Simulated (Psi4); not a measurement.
## Frequency calculation, with input and output: NClO

NClO (nitrosyl chloride), SMILES O=NCl, computed with SVWN-RPA/6-31G**, RKS (Psi4 1.11).

The geometry was optimised with SVWN-RPA/6-31G**.

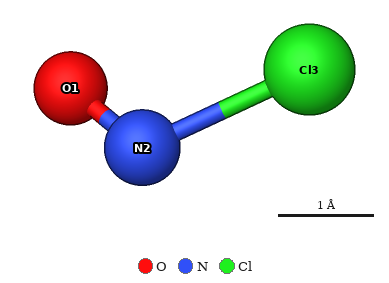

*The input geometry (ball-and-stick view, seen at a tilt; atoms are numbered from 1 in the order of the input).*

Bond lengths as drawn: Cl–N 1.95 Å and N–O 1.15 Å.

## Input (run_ase.py)
```python
import numpy as np
from ase.calculators.psi4 import Psi4
from ase import Atoms
from ase.vibrations import Vibrations

mol = Atoms(['O', 'N', 'Cl'], positions=[
    [1.032859, -0.361486, 0.529421],
    [0.063443, -0.622123, -0.031994],
    [-1.041480, 0.921978, -0.473893],
])
calc = Psi4(atoms=mol, method='svwn', basis='6-31G**', memory='1600MB', num_threads=1, charge=0, multiplicity=1, label='psi4-calc')
mol.calc = calc

vib = Vibrations(mol, delta=0.005)
vib.run()
vib.summary()
```

Launched with:
```bash
python run_ase.py
```

## Log
```
gradient() will perform analytic gradient computation.

   => Loading Basis Set <=

    Name: 6-31G**
    Role: ORBITAL
    Keyword: BASIS

         ---------------------------------------------------------
                                   SCF
                              RKS Reference
                        1 Threads,   1525 MiB Core
         ---------------------------------------------------------

  ==> Geometry <==

    Molecular point group: c1
    Full point group: C1

    Geometry (in Angstrom), charge = 0, multiplicity = 1:

       Center              X                  Y                   Z               Mass
    ------------   -----------------  -----------------  -----------------  -----------------
         O            1.325477076637    -0.634655210420     0.658357865778    15.994914619570
         N            0.356061076637    -0.895292210420     0.096942865778    14.003074004430
         CL          -0.748861923363     0.648808789580    -0.339956134222    34.968852682000

  Running in c1 symmetry.

  Rotational constants: A =      2.91233  B =      0.19334  C =      0.18130 [cm^-1]
  Rotational constants: A =  87309.57119  B =   5796.21524  C =   5435.37718 [MHz]
  Nuclear repulsion =   85.391314053389507

  Charge       = 0
  Multiplicity = 1
  Electrons    = 32
  Nalpha       = 16
  Nbeta        = 16

  ==> Algorithm <==

  SCF Algorithm Type is DF.
  DIIS enabled.
  MOM disabled.
  Fractional occupation disabled.
  Guess Type is SAD.
  Energy threshold   = 1.00e-08
  Density threshold  = 1.00e-08
  Integral threshold = 1.00e-12

  ==> Primary Basis <==

  Basis Set: 6-31G**
    Blend: 6-31G**
    Number of shells: 20
    Number of basis functions: 49
    Number of Cartesian functions: 49
    Spherical Harmonics?: false
    Max angular momentum: 2

  ==> DFT Potential <==

   => LibXC <=

    Version 7.1.2

   => Composite Functional: SVWN <=

    Slater exchange
    Vosko, Wilk & Nusair (VWN5_RPA)

    Deriv               =              1
    GGA                 =          FALSE
    Meta                =          FALSE

    Exchange Hybrid     =          FALSE
    MP2 Hybrid          =          FALSE

   => Exchange Functionals <=

    1.0000         XC_LDA_X

   => Correlation Functionals <=

    1.0000   XC_LDA_C_VWN_RPA

   => LibXC Density Thresholds  <==

    XC_LDA_C_VWN_RPA:  1.00E-15
    XC_LDA_X:  1.00E-15

   => Molecular Quadrature <=

    Radial Scheme          =       TREUTLER
    Pruning Scheme         =           NONE
    Nuclear Scheme         =       TREUTLER

    Blocking Scheme        =         OCTREE
    BS radius alpha        =              1
    Pruning alpha          =              1
    Radial Points          =             75
    Spherical Points       =            302
    Total Points           =          63411
    Total Blocks           =            544
    Max Points             =            256
    Max Functions          =             48
    Weights Tolerance      =       1.00E-15

   => Loading Basis Set <=

    Name: (6-31G** AUX)
    Role: JKFIT
    Keyword: DF_BASIS_SCF

  ==> Integral Setup <==

  DFHelper Memory: AOs need 0.006 GiB; user supplied 1.098 GiB.
  SCF_SUBTYPE=INCORE selected. In-core MEM_DF algorithm will be used.
  Using in-core AOs.

  ==> MemDFJK: Density-Fitted J/K Matrices <==

    J tasked:                   Yes
    K tasked:                    No
    wK tasked:                   No
    Memory [MiB]:              1124
    Algorithm:                 Core
    Schwarz Cutoff:           1E-12
    Mask sparsity (%):       0.4998
    Fitting Condition:        1E-10

   => Auxiliary Basis Set <=

  Basis Set: (6-31G** AUX)
    Blend: CC-PVDZ-JKFIT
    Number of shells: 84
    Number of basis functions: 292
    Number of Cartesian functions: 292
    Spherical Harmonics?: false
    Max angular momentum: 3

  Cached 100.0% of DFT collocation blocks in 0.020 [GiB].

  Minimum eigenvalue in the overlap matrix is 5.7540614998E-03.
  Reciprocal condition number of the overlap matrix is 1.0782285089E-03.
    Using symmetric orthogonalization.

  ==> Pre-Iterations <==

  SCF Guess: Superposition of Atomic Densities via on-the-fly atomic UHF (no occupation information).

   -------------------------
    Irrep   Nso     Nmo
   -------------------------
     A         49      49
   -------------------------
    Total      49      49
   -------------------------

  ==> Iterations <==

                           Total Energy        Delta E     RMS |[F,P]|

   @DF-RKS iter SAD:  -588.00999591298023   -5.88010e+02   0.00000e+00
   @DF-RKS iter   1:  -588.23362505544549   -2.23629e-01   6.29714e-03 DIIS/ADIIS
   @DF-RKS iter   2:  -587.86221424605776    3.71411e-01   1.74868e-02 DIIS/ADIIS
   @DF-RKS iter   3:  -588.20874092858571   -3.46527e-01   7.84094e-03 DIIS/ADIIS
   @DF-RKS iter   4:  -588.24967558720368   -4.09347e-02   5.31234e-03 DIIS/ADIIS
   @DF-RKS iter   5:  -588.27921152152715   -2.95359e-02   1.11517e-03 DIIS/ADIIS
   @DF-RKS iter   6:  -588.28094961547583   -1.73809e-03   1.52231e-04 DIIS/ADIIS
   @DF-RKS iter   7:  -588.28098295502048   -3.33395e-05   2.56483e-05 DIIS
   @DF-RKS iter   8:  -588.28098359669650   -6.41676e-07   1.11786e-05 DIIS
   @DF-RKS iter   9:  -588.28098377930451   -1.82608e-07   1.56951e-06 DIIS
   @DF-RKS iter  10:  -588.28098378280720   -3.50269e-09   1.11430e-07 DIIS
   @DF-RKS iter  11:  -588.28098378282698   -1.97815e-11   1.27117e-08 DIIS
   @DF-RKS iter  12:  -588.28098378282755   -5.68434e-13   3.41714e-09 DIIS
  Energy and wave function converged.

  ==> Post-Iterations <==

   Electrons on quadrature grid:
      Ntotal   =   31.9999988205 ; deviation = -1.180e-06

    Orbital Energies [Eh]
    ---------------------

    Doubly Occupied:

       1A   -100.342059     2A    -18.810177     3A    -14.111583
       4A     -9.163381     5A     -7.022578     6A     -7.015597
       7A     -7.012252     8A     -1.213117     9A     -0.781115
      10A     -0.646923    11A     -0.530894    12A     -0.528980
      13A     -0.494771    14A     -0.312139    15A     -0.299822
      16A     -0.288635

    Virtual:

      17A     -0.202121    18A     -0.134338    19A      0.219243
      20A      0.300452    21A      0.347304    22A      0.381856
      23A      0.394402    24A      0.517577    25A      0.521877
      26A      0.568483    27A      0.677651    28A      0.699733
      29A      0.744513    30A      0.777144    31A      0.786022
      32A      0.809397    33A      0.845603    34A      0.892153
      35A      1.020707    36A      1.273013    37A      1.368751
      38A      1.379409    39A      1.402360    40A      1.572520
      41A      1.801367    42A      1.897159    43A      2.255321
      44A      2.432101    45A      2.453484    46A      2.675640
      47A      3.275698    48A      3.486867    49A      4.105277

    Final Occupation by Irrep:
              A
    DOCC [    16 ]
    NA   [    16 ]
    NB   [    16 ]

  @DF-RKS Final Energy:  -588.28098378282755

   => Energetics <=

    Nuclear Repulsion Energy =             85.3913140533895074
    One-Electron Energy =                -981.6755015634547590
    Two-Electron Energy =                 349.7021489955561151
    DFT Exchange-Correlation Energy =     -41.6989452683184751
    Empirical Dispersion Energy =           0.0000000000000000
    VV10 Nonlocal Energy =                  0.0000000000000000
    Total Energy =                       -588.2809837828275477

Computation Completed

Properties will be evaluated at   0.000000,   0.000000,   0.000000 [a0]

Properties computed using the SCF density matrix

 Multipole Moments:

 ------------------------------------------------------------------------------------
     Multipole            Electronic (a.u.)      Nuclear  (a.u.)        Total (a.u.)
 ------------------------------------------------------------------------------------

 L = 1.  Multiply by 2.5417464519 to convert [e a0] to [Debye]
 Dipole X            :         -0.2538561            0.6908677            0.4370116
 Dipole Y            :          0.2413289           -0.5943902           -0.3530613
 Dipole Z            :         -0.1128832            0.3140889            0.2012057
 Magnitude           :                                                    0.5967538

 ------------------------------------------------------------------------------------

	total time  =          1 seconds =       0.02 minutes

         ------------------------------------------------------------
                                   SCF GRAD
         ------------------------------------------------------------

  ==> Geometry <==

    Molecular point group: c1
    Full point group: C1

    Geometry (in Angstrom), charge = 0, multiplicity = 1:

       Center              X                  Y                   Z               Mass
    ------------   -----------------  -----------------  -----------------  -----------------
         O            1.325477076637    -0.634655210420     0.658357865778    15.994914619570
         N            0.356061076637    -0.895292210420     0.096942865778    14.003074004430
         CL          -0.748861923363     0.648808789580    -0.339956134222    34.968852682000

  Nuclear repulsion =   85.391314053389507

  ==> Basis Set <==

  Basis Set: 6-31G**
    Blend: 6-31G**
    Number of shells: 20
    Number of basis functions: 49
    Number of Cartesian functions: 49
    Spherical Harmonics?: false
    Max angular momentum: 2

  ==> DFJKGrad: Density-Fitted SCF Gradients <==

    Gradient:                    1
    J tasked:                  Yes
    K tasked:                   No
    wK tasked:                  No
    Integrals threads:           1
    Memory [MiB]:             1144
    Schwarz Cutoff:          1E-12
    Fitting Condition:       1E-10

   => Auxiliary Basis Set <=

  Basis Set: (6-31G** AUX)
    Blend: CC-PVDZ-JKFIT
    Number of shells: 84
    Number of basis functions: 292
    Number of Cartesian functions: 292
    Spherical Harmonics?: false
    Max angular momentum: 3

  ==> DFT Potential <==

   => LibXC <=

    Version 7.1.2

   => Composite Functional: SVWN <=

    Slater exchange
    Vosko, Wilk & Nusair (VWN5_RPA)

    Deriv               =              1
    GGA                 =          FALSE
    Meta                =          FALSE

    Exchange Hybrid     =          FALSE
    MP2 Hybrid          =          FALSE

   => Exchange Functionals <=

    1.0000         XC_LDA_X

   => Correlation Functionals <=

    1.0000   XC_LDA_C_VWN_RPA

   => LibXC Density Thresholds  <==

    XC_LDA_C_VWN_RPA:  1.00E-15
    XC_LDA_X:  1.00E-15

   => Molecular Quadrature <=

    Radial Scheme          =       TREUTLER
    Pruning Scheme         =           NONE
    Nuclear Scheme         =       TREUTLER

    Blocking Scheme        =         OCTREE
    BS radius alpha        =              1
    Pruning alpha          =              1
    Radial Points          =             75
    Spherical Points       =            302
    Total Points           =          63411
    Total Blocks           =            544
    Max Points             =            256
    Max Functions          =             48
    Weights Tolerance      =       1.00E-15

  -Total Gradient:
     Atom            X                  Y                   Z
    ------   -----------------  -----------------  -----------------
       1       -0.000428095643     0.000178068883    -0.000215599801
       2       -0.000352157677     0.000567532024    -0.000130933958
       3        0.000750398623    -0.000759580525     0.000328587788

	total time  =          0 seconds =       0.00 minutes
```

## Standard output
```
Memory set to   1.490 GiB by Python driver.
  Threads set to 1 by Python driver.

  Memory set to   1.490 GiB by Python driver.
  Threads set to 1 by Python driver.
---------------------
  #    meV     cm^-1
---------------------
  0    3.0i     24.3i
  1    2.1i     17.2i
  2    1.8i     14.4i
  3    0.0i      0.4i
  4    0.0i      0.1i
  5    0.1       0.7
  6   44.0     355.1
  7   78.6     633.6
  8  235.4    1898.9
---------------------
Zero-point energy: 0.179 eV
```

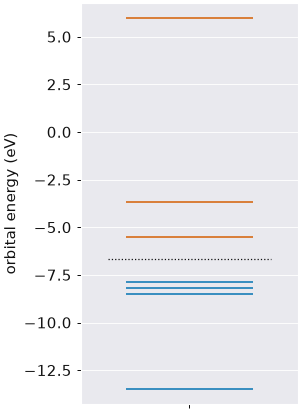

*Orbital energies near the frontier; the dotted line parts filled from empty levels, and levels within 0.02 eV of each other stand side by side.*

Highest filled −7.85 eV, lowest empty −5.50 eV, 2.35 eV apart.

## Summary

| quantity | value |
| --- | --- |
| outcome | converged |
| total energy | −588.280986 hartree |
| basis functions | 49 |
| HOMO | −7.85 eV |
| LUMO | −5.50 eV |
| dipole moment | 1.52 D |
| hardware | 1 thread of AMD EPYC (Zen 5), 192 GiB of memory available, shared host |
| wall time | 19 s |
| peak memory | 0.4 GiB |
